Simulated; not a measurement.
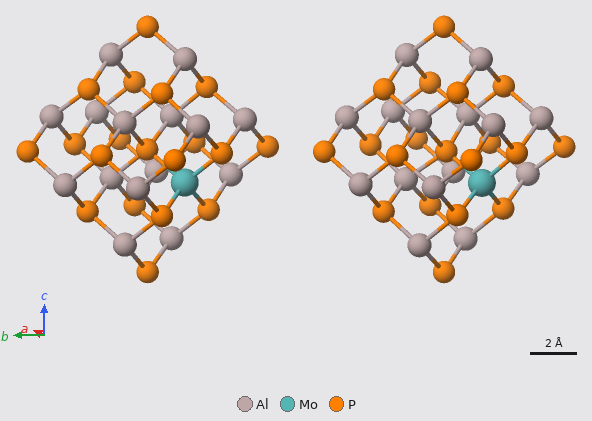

Two geometries of a defect cell of composition Al$_{31}$MoP$_{32}$ (cell charge +3), drawn at one scale. One is the start of a relaxation, the other its converged end. The picture is a ball-and-stick view of the atoms within 5.8 Å of the atom that moves most (axes of the cell of the calculation (origin shifted)), seen from a free direction.

Theory: DFT, PBEsol, PAW, plane waves. (plane-wave cutoff 420 eV; k-point mesh 1 × 1 × 1; mesh shifted by (0.25, 0.25, 0.25); no spin polarisation; atoms relaxed in a fixed cell; force threshold 0.03 eV/Å; at most 80 steps)

> Which one is relaxed?

The right one is the relaxed one. After 4 geometry steps the energy has fallen by 1.081 eV per cell of the calculation. Largest force component: 1.4 eV/Å at the start, 0.017 eV/Å at the end. The largest move is that of a P atom, 0.17 Å along [−2 −3 −2]. Largest moves by element: P 0.17 Å, Al 0.10 Å, Mo 0.08 Å. The cell stays as it was. Near-neighbour distances that change, for instance: Al–P 2.326 → 2.509 Å, Mo–P 2.385 → 2.285 Å, Al–P 2.408 → 2.507 Å, Al–P 2.434 → 2.346 Å. Among the angles between lasting bonds that change: Al–P–Mo 107.1° → 112.5°, Al–P–Al 111.0° → 106.3°, P–Al–P 110.5° → 106.2°.

Limits of the set-up: the cell is charged, on a uniform background, and energies carry no finite-size correction.

The PBEsol relaxation behind this (64 atoms in its input) needed 40 s on 7 threads of Arm Neoverse V2. Launch command: `dft run in.yaml --threads 7 --pin off --max-ram 13300MiB --runs-dir r --events-out ev --progress --plain`. The host was shared, and the program was a development build.
